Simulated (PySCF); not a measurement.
**C7H16: NMR shielding calculation**

System: C7H16 (2,3-dimethylpentane).
Method: GIAO PBE0/pcSseg-1 NMR shielding, non-relativistic, IEF-PCM dimethylsulfoxide (PySCF 2.14.0).

The geometry comes from this level: GFN2-xTB. It belongs to a series of runs on one base structure; here: solvent dimethylsulfoxide; PBE0/pcSseg-1. Figures and captions count atoms from 1; the log counts them from 0 in places.

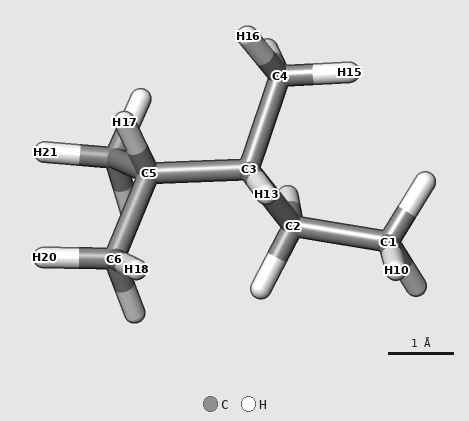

Figure 1. The structure (stick view, seen on its broad side; atoms are numbered from 1 in the order of the input). Bond lengths as drawn: C–C 1.53 to 1.54 Å and C–H 1.09 to 1.10 Å.

The input:
```
{"job": {"kind": "nmr", "xc": "PBE0", "basis": "pcSseg-1", "solvent": "dimethylsulfoxide", "pop": true}, "charge": 0, "multiplicity": 1}
C      2.544432    -0.302442    -0.595993
C      1.081840     0.110201    -0.725482
C      0.253512    -0.222615     0.520861
C      0.637611     0.683344     1.690856
C     -1.268211    -0.163547     0.264347
C     -1.749573    -1.366288    -0.546794
C     -1.718801     1.129810    -0.411992
H      3.044876     0.256039     0.190609
H      3.072128    -0.114081    -1.528637
H      2.623054    -1.363337    -0.367692
H      0.657055    -0.409066    -1.586211
H      1.030822     1.182482    -0.921738
H      0.485185    -1.254716     0.811701
H      0.482566     1.730363     1.440547
H      1.683098     0.548396     1.954483
H      0.038221     0.446335     2.567489
H     -1.755658    -0.216280     1.245537
H     -1.465207    -2.297172    -0.060697
H     -1.327233    -1.358224    -1.548852
H     -2.833537    -1.346714    -0.639157
H     -2.805646     1.177074    -0.431482
H     -1.354302     2.000650     0.125705
H     -1.360982     1.176772    -1.437328
```

The first line tells a small driver script what to run in PySCF; the rest is the geometry in Å.

Hardware: 1 CPU thread, shared host.

Launched with:
```bash
OMP_NUM_THREADS=1 python <driver script> task.json out
```

Log:
```
coarse grid: 17528 points
cycle   1  E = -275.8932707040  dE =  4.193e-01  |g| = 4.876e-01  |ddm| = 3.908e+00
cycle   2  E = -275.8827168450  dE =  1.055e-02  |g| = 5.387e-01  |ddm| = 9.207e-01
cycle   3  E = -275.9595095547  dE = -7.679e-02  |g| = 3.021e-02  |ddm| = 4.949e-01
cycle   4  E = -275.9596346604  dE = -1.251e-04  |g| = 1.907e-02  |ddm| = 4.480e-02
cycle   5  E = -275.9597192757  dE = -8.462e-05  |g| = 3.329e-03  |ddm| = 1.817e-02
cycle   6  E = -275.9597218508  dE = -2.575e-06  |g| = 3.859e-04  |ddm| = 3.017e-03
final grid: 164408 points
cycle   7  E = -276.0059970725  dE = -9.750e-05  |g| = 1.103e-02  |ddm| = 5.229e-02
cycle   8  E = -276.0059892921  dE =  7.780e-06  |g| = 1.236e-02  |ddm| = 2.083e-02
cycle   9  E = -276.0060291173  dE = -3.983e-05  |g| = 5.902e-04  |ddm| = 1.096e-02
cycle  10  E = -276.0060291795  dE = -6.220e-08  |g| = 2.921e-04  |ddm| = 8.878e-04
cycle  11  E = -276.0060291993  dE = -1.986e-08  |g| = 5.163e-05  |ddm| = 2.523e-04
cycle  12  E = -276.0060292000  dE = -6.162e-10  |g| = 7.277e-06  |ddm| = 5.442e-05
```

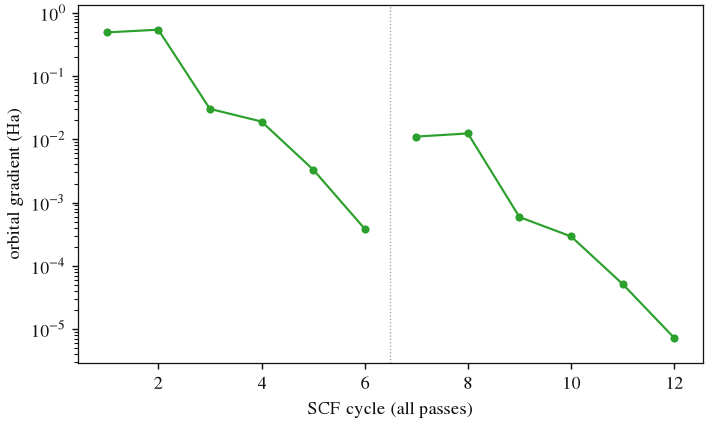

Figure 2. Convergence of the self-consistent field: orbital gradient against the SCF cycle. The dotted line marks the change from a coarse to the final integration grid. The first 6 cycles use a coarse grid, the final grid takes over at cycle 7, and the field converges after 12 cycles in all.

```
converged SCF energy = -276.0060292000

GIAO shielding tensors (ppm)
atom      isotropic    diamagn.    paramagn.     s11        s22        s33       span
  0 C      172.307     246.345     -74.039    157.362    170.787    188.771     31.409
  1 C      161.883     249.395     -87.511    151.971    162.832    170.846     18.874
  2 C      142.682     248.594    -105.912    127.505    142.943    157.597     30.092
  3 C      167.192     248.769     -81.577    147.717    165.203    188.656     40.939
  4 C      149.129     246.455     -97.326    134.901    148.653    163.832     28.931
  5 C      163.821     248.055     -84.233    140.526    161.099    189.839     49.313
  6 C      170.815     249.224     -78.408    161.427    164.004    187.015     25.588
  7 H       30.499      30.260       0.239     25.247     30.012     36.238     10.991
  8 H       30.495      28.402       2.093     25.530     27.715     38.239     12.709
  9 H       31.089      30.292       0.797     26.565     29.098     37.603     11.038
 10 H       30.217      33.908      -3.691     23.856     32.160     34.636     10.780
 11 H       30.961      33.662      -2.701     25.860     31.863     35.161      9.301
 12 H       30.648      35.674      -5.026     27.149     30.273     34.522      7.373
 13 H       30.839      32.151      -1.312     26.854     29.623     36.041      9.187
 14 H       30.256      31.620      -1.364     24.595     29.647     36.526     11.931
 15 H       30.931      31.591      -0.660     26.449     28.442     37.901     11.453
 16 H       30.230      34.028      -3.798     26.271     29.003     35.416      9.146
 17 H       30.804      31.230      -0.426     26.255     28.431     37.726     11.471
 18 H       30.595      31.718      -1.123     26.438     30.222     35.126      8.688
 19 H       30.675      30.037       0.638     26.050     28.216     37.760     11.710
 20 H       30.942      30.424       0.518     26.438     28.184     38.205     11.767
 21 H       30.626      32.043      -1.417     25.164     30.055     36.659     11.495
 22 H       31.211      32.089      -0.878     27.004     30.552     36.077      9.073
```

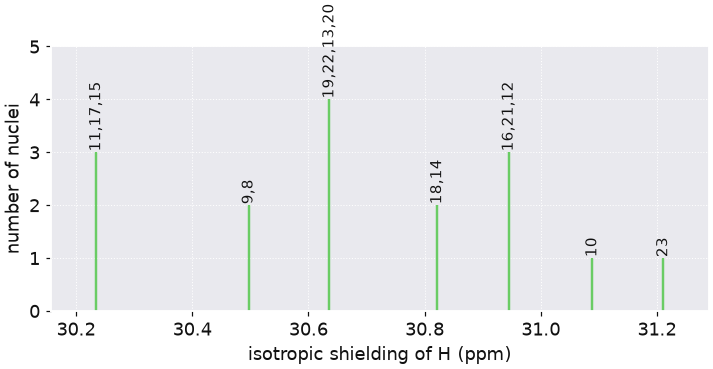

Figure 3. Isotropic shieldings of the hydrogen nuclei in this fixed geometry, labelled by atom number; shielding grows to the right, so chemical shift grows to the left. The least shielded is H11 (30.2 ppm), the most shielded H23 (31.2 ppm).

Key numbers:

- outcome: converged
- total energy: −276.006029 hartree
- HOMO: −8.36 eV
- LUMO: 1.60 eV
- dipole moment: 0.04 D
- isotropic shielding, C: 142.7 to 172.3 ppm
- isotropic shielding, H: 30.2 to 31.2 ppm
- wall time: 26 s
- peak memory: 1.1 GiB

Notes:

Settings chosen away from the usual ones: solvent dimethylsulfoxide; PBE0/pcSseg-1.

Hardware used: one thread of AMD EPYC 7R13. The machine was shared with other jobs.
